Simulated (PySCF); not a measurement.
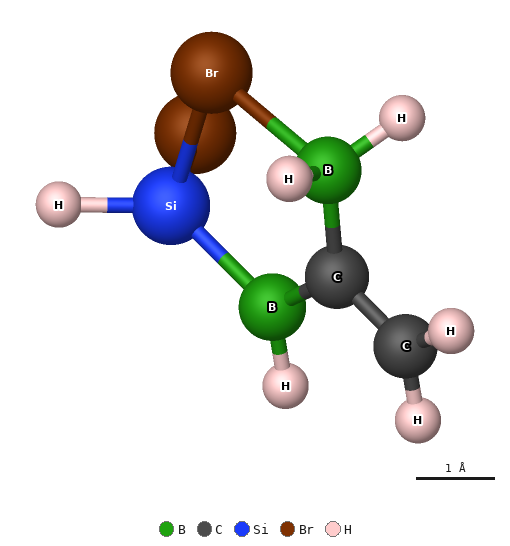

**Figure 1.** The input geometry (ball-and-stick view, seen at a tilt).

**Excited-state calculation of C2H6B2Br2Si**

The run: excited-state calculation of C2H6B2Br2Si. Method and program: TDDFT B3LYP/def2-SVPD, vertical, gas phase, core orbitals frozen in the response (PySCF 2.14.0).

The geometry comes from this level: GFN2-xTB. It belongs to a series of runs on one base structure; here: H on C replaced by BH2.

Input:
```
{"job": {"kind": "uv", "xc": "B3LYP", "basis": "def2-SVPD", "nstates": 8, "ntriplets": 3}, "charge": 0, "multiplicity": 1}
B     -0.632812     1.153168     0.892796
C     -0.796277    -0.183764     0.021739
C     -2.042289    -0.699759    -0.064852
B      0.327030    -0.891199    -0.750976
Si     2.066685    -0.037054    -0.647578
Br     1.537633     1.701686     0.866365
Br     3.682994    -1.176944     0.392620
H     -1.123570     2.110146     0.401568
H     -0.832969     1.009723     2.047504
H     -2.883926    -0.228480     0.421486
H     -2.263846    -1.597696    -0.623769
H      0.127379    -1.883818    -1.343527
H      2.829581     0.724478    -1.631104
```

The first line tells a small driver script what to run in PySCF; the rest is the geometry in Å.

Run as:
```bash
OMP_NUM_THREADS=1 python <driver script> task.json out
```

The program's output:
```
coarse grid: 56632 points
cycle   1  E = -5566.5643525073  dE = -1.537e+00  |g| = 4.723e-01  |ddm| = 6.938e+00
cycle   2  E = -5566.4957875651  dE =  6.856e-02  |g| = 6.487e-01  |ddm| = 2.522e+00
cycle   3  E = -5566.6290044155  dE = -1.332e-01  |g| = 9.391e-02  |ddm| = 1.544e+00
cycle   4  E = -5566.6308678399  dE = -1.863e-03  |g| = 4.566e-02  |ddm| = 2.539e-01
cycle   5  E = -5566.6313549850  dE = -4.871e-04  |g| = 2.390e-02  |ddm| = 1.091e-01
cycle   6  E = -5566.6315138870  dE = -1.589e-04  |g| = 4.153e-03  |ddm| = 4.981e-02
cycle   7  E = -5566.6315184177  dE = -4.531e-06  |g| = 7.557e-04  |ddm| = 1.029e-02
final grid: 115144 points
cycle   8  E = -5566.6314666338  dE =  1.997e-08  |g| = 9.928e-04  |ddm| = 1.362e-02
cycle   9  E = -5566.6314662282  dE =  4.056e-07  |g| = 1.553e-03  |ddm| = 4.586e-03
cycle  10  E = -5566.6314668859  dE = -6.577e-07  |g| = 2.806e-04  |ddm| = 3.136e-03
cycle  11  E = -5566.6314669095  dE = -2.367e-08  |g| = 3.063e-05  |ddm| = 4.944e-04
cycle  12  E = -5566.6314669098  dE = -2.919e-10  |g| = 6.122e-06  |ddm| = 6.835e-05
```

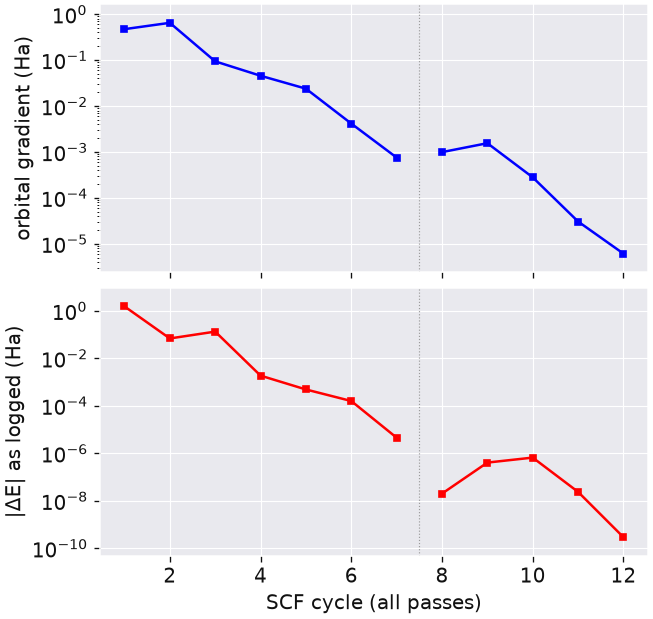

**Figure 2.** Convergence of the self-consistent field: orbital gradient and size of the energy change against the SCF cycle. The dotted line marks the change from a coarse to the final integration grid. The first 7 cycles use a coarse grid, the final grid takes over at cycle 8, and the field converges after 12 cycles in all.

```
converged SCF energy = -5566.6314669098

Static polarisability (au): isotropic 127.800, principal 93.745 121.507 168.148

Singlet excitations
state   eV       nm        f      main configurations
  1   3.4752    356.8   0.03674   H->L 0.69, H-1->L 0.27
  2   3.5716    347.1   0.01868   H-1->L 0.51, H->L 0.22, H-3->L 0.13
  3   3.8673    320.6   0.02091   H-2->L 0.82, H-1->L 0.10
  4   4.2700    290.4   0.01475   H-3->L 0.71, H-4->L 0.16, H-1->L 0.10
  5   4.6068    269.1   0.05089   H-4->L 0.66, H-5->L 0.13, H-3->L 0.08
  6   4.6834    264.7   0.00629   H-5->L 0.83, H-4->L 0.10
  7   5.1666    240.0   0.00386   H-6->L 0.91
  8   5.2681    235.3   0.00155   H->L+1 0.97

Triplet excitations (Tamm-Dancoff, eV): 2.3796 3.3173 3.4608
```

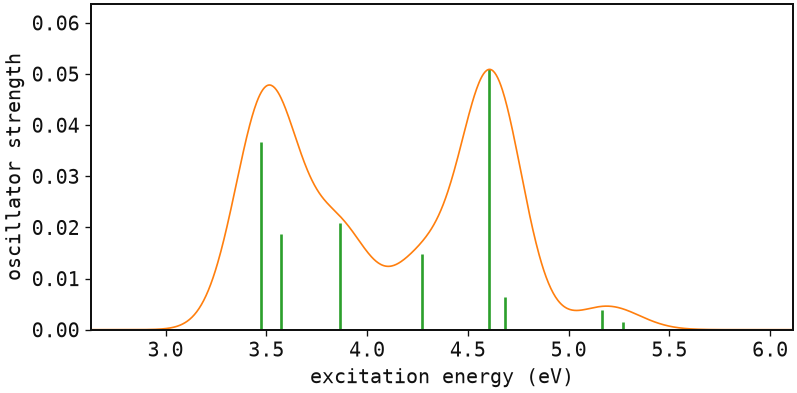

**Figure 3.** Computed excitations as sticks (degenerate states added up, dark ones marked on the axis), with a Gaussian envelope of 0.35 eV full width at half maximum, scaled to the tallest. Of the 8 states the lowest lies at 3.48 eV (f = 0.037); the strongest line is at 4.61 eV, or 269 nm (f = 0.051).

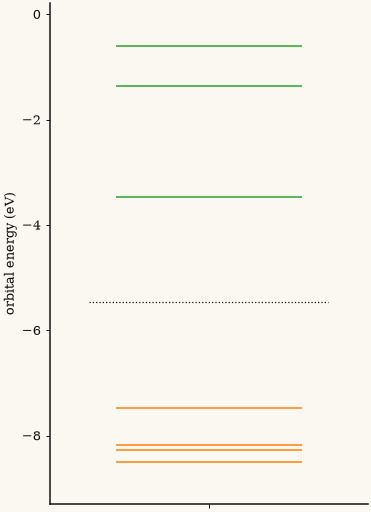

**Figure 4.** Orbital energies near the frontier; the dotted line parts filled from empty levels, and levels within 0.02 eV of each other stand side by side. Highest filled −7.47 eV, lowest empty −3.47 eV, 4.00 eV apart.

Results in brief:

```json
{"quantity": "outcome", "value": "converged"}
{"quantity": "total energy", "value": "−5566.631467 hartree"}
{"quantity": "HOMO", "value": "−7.47 eV"}
{"quantity": "LUMO", "value": "−3.47 eV"}
{"quantity": "dipole moment", "value": "2.12 D"}
{"quantity": "mean polarisability", "value": "127.80 a.u."}
{"quantity": "lowest singlet excitation", "value": "3.48 eV"}
{"quantity": "hardware", "value": "1 CPU thread, shared host"}
{"quantity": "wall time", "value": "98 s"}
{"quantity": "peak memory", "value": "0.91 GiB"}
```

Notes:

Spin–orbit coupling is left out, which matters for the heavy atoms.

Hardware used: one thread of Arm Neoverse N1. The machine was shared with other jobs.
